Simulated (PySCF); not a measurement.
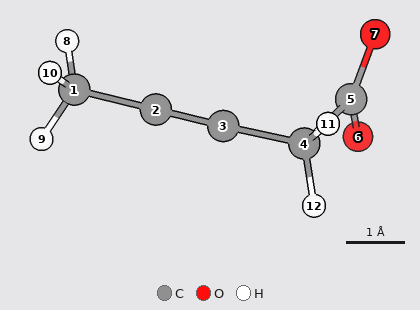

Figure 1. The structure (ball-and-stick view, seen at a tilt; atoms are numbered from 1 in the order of the input). Bond lengths as drawn: C–C 1.20 to 1.63 Å, C–H 1.09 Å and C–O 1.23 Å.

# C₅H₅O₂ (charge −1): NMR shielding calculation

System: C₅H₅O₂, charge −1, SMILES CC#CCC(=O)[O-].
Method: GIAO B97-2/aug-pcSseg-1 NMR shielding, non-relativistic, gas phase (PySCF 2.14.0).

The geometry comes from this level: GFN2-xTB. It belongs to a series of runs on one base structure; here: B97-2/aug-pcSseg-1; conv 1e-11; level_shift 0.3. Figures and captions count atoms from 1; the log counts them from 0 in places.

Input file:
```
{"job": {"kind": "nmr", "xc": "B97-2", "basis": "aug-pcSseg-1", "pop": false, "scf": {"conv": 1e-11, "level_shift": 0.3}}, "charge": -1, "multiplicity": 1}
C      2.503506    -0.079785     0.483956
C      1.122454    -0.169481     0.038204
C     -0.019647    -0.243667    -0.330719
C     -1.396623    -0.296529    -0.719032
C     -2.308145     0.537426     0.338768
O     -2.746029    -0.130458     1.275844
O     -2.466157     1.724689     0.053742
H      2.605643     0.687345     1.255321
H      2.832094    -1.035745     0.899980
H      3.161340     0.179615    -0.350349
H     -1.533366     0.155934    -1.705212
H     -1.753870    -1.330030    -0.722400
```

The first line tells a small driver script what to run in PySCF; the rest is the geometry in Å.

Launch command:
```bash
OMP_NUM_THREADS=1 python <driver script> task.json out
```

The program's output:
```
final grid: 105320 points
cycle   1  E = -343.5631651084  dE =  1.100e+00  |g| = 1.174e+00  |ddm| = 6.890e+00
cycle   2  E = -343.6155843312  dE = -5.242e-02  |g| = 1.214e+00  |ddm| = 2.661e+00
cycle   3  E = -343.8297808746  dE = -2.142e-01  |g| = 3.204e-01  |ddm| = 7.277e-01
cycle   4  E = -343.8479303436  dE = -1.815e-02  |g| = 7.736e-02  |ddm| = 4.130e-01
cycle   5  E = -343.8492699231  dE = -1.340e-03  |g| = 1.483e-02  |ddm| = 1.457e-01
cycle   6  E = -343.8493406063  dE = -7.068e-05  |g| = 6.804e-03  |ddm| = 5.213e-02
cycle   7  E = -343.8493532329  dE = -1.263e-05  |g| = 2.201e-03  |ddm| = 2.469e-02
cycle   8  E = -343.8493552042  dE = -1.971e-06  |g| = 6.332e-04  |ddm| = 1.534e-02
cycle   9  E = -343.8493556147  dE = -4.105e-07  |g| = 3.266e-04  |ddm| = 9.267e-03
cycle  10  E = -343.8493557448  dE = -1.301e-07  |g| = 1.770e-04  |ddm| = 5.910e-03
cycle  11  E = -343.8493557885  dE = -4.362e-08  |g| = 1.024e-04  |ddm| = 3.776e-03
cycle  12  E = -343.8493558034  dE = -1.493e-08  |g| = 6.561e-05  |ddm| = 2.412e-03
cycle  13  E = -343.8493558088  dE = -5.459e-09  |g| = 3.711e-05  |ddm| = 1.552e-03
cycle  14  E = -343.8493558109  dE = -2.076e-09  |g| = 2.301e-05  |ddm| = 1.039e-03
cycle  15  E = -343.8493558117  dE = -8.164e-10  |g| = 1.360e-05  |ddm| = 6.844e-04
cycle  16  E = -343.8493558121  dE = -3.233e-10  |g| = 8.846e-06  |ddm| = 4.500e-04
cycle  17  E = -343.8493558122  dE = -1.327e-10  |g| = 5.701e-06  |ddm| = 2.948e-04
cycle  18  E = -343.8493558122  dE = -5.434e-11  |g| = 3.512e-06  |ddm| = 1.923e-04
cycle  19  E = -343.8493558123  dE = -2.251e-11  |g| = 2.295e-06  |ddm| = 1.234e-04
cycle  20  E = -343.8493558123  dE = -9.891e-12  |g| = 1.489e-06  |ddm| = 7.976e-05
level shift removed, Fock matrix diagonalised once more
converged SCF energy = -343.8493558123

GIAO shielding tensors (ppm)
atom      isotropic    diamagn.    paramagn.     s11        s22        s33       span
  0 C      179.092     256.328     -77.237    172.011    172.376    192.889     20.878
  1 C      116.451     255.670    -139.219     39.320     52.252    257.781    218.461
  2 C       91.368     255.452    -164.084      1.646      5.092    267.366    265.720
  3 C      150.378     249.198     -98.820    126.732    149.718    174.684     47.952
  4 C       20.598     234.134    -213.536    -72.266     52.921     81.140    153.407
  5 O       11.587     398.558    -386.972   -155.842      4.804    185.798    341.640
  6 O       11.091     398.758    -387.667   -157.279      4.244    186.308    343.587
  7 H       29.610      31.046      -1.436     24.456     28.269     36.104     11.648
  8 H       29.750      29.603       0.147     24.678     28.306     36.266     11.587
  9 H       29.763      29.542       0.221     24.669     28.279     36.342     11.673
 10 H       29.101      26.198       2.903     26.395     28.429     32.480      6.085
 11 H       29.101      26.479       2.623     26.381     28.432     32.492      6.111
```

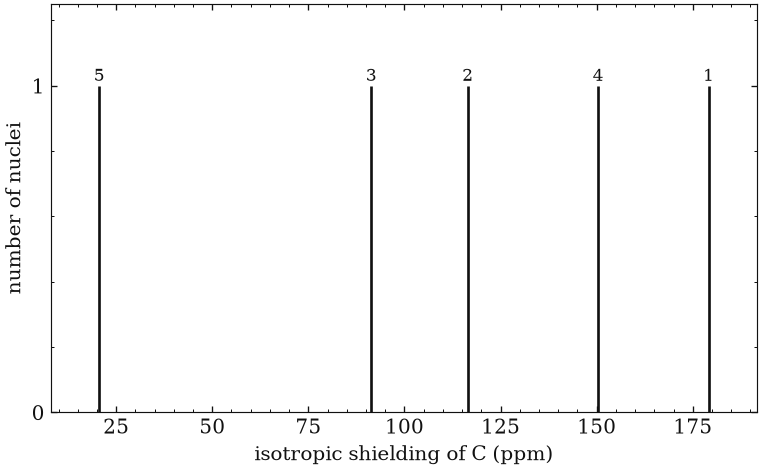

Figure 2. Isotropic shieldings of the carbon nuclei in this fixed geometry, labelled by atom number; shielding grows to the right, so chemical shift grows to the left. The least shielded is C5 (20.6 ppm), the most shielded C1 (179.1 ppm).

Summary:

```tsv
quantity	value
outcome	converged
total energy	−343.849356 hartree
HOMO	−1.29 eV
LUMO	2.23 eV
isotropic shielding, C	20.6 to 179.1 ppm
isotropic shielding, O	11.1 to 11.6 ppm
isotropic shielding, H	29.1 to 29.8 ppm
hardware	1 CPU thread, shared host
wall time	35 s
peak memory	0.79 GiB
```

Settings chosen away from the usual ones: B97-2/aug-pcSseg-1; conv 1e-11; level_shift 0.3.

Hardware: one thread of Arm Neoverse V2. The machine was shared with other jobs.
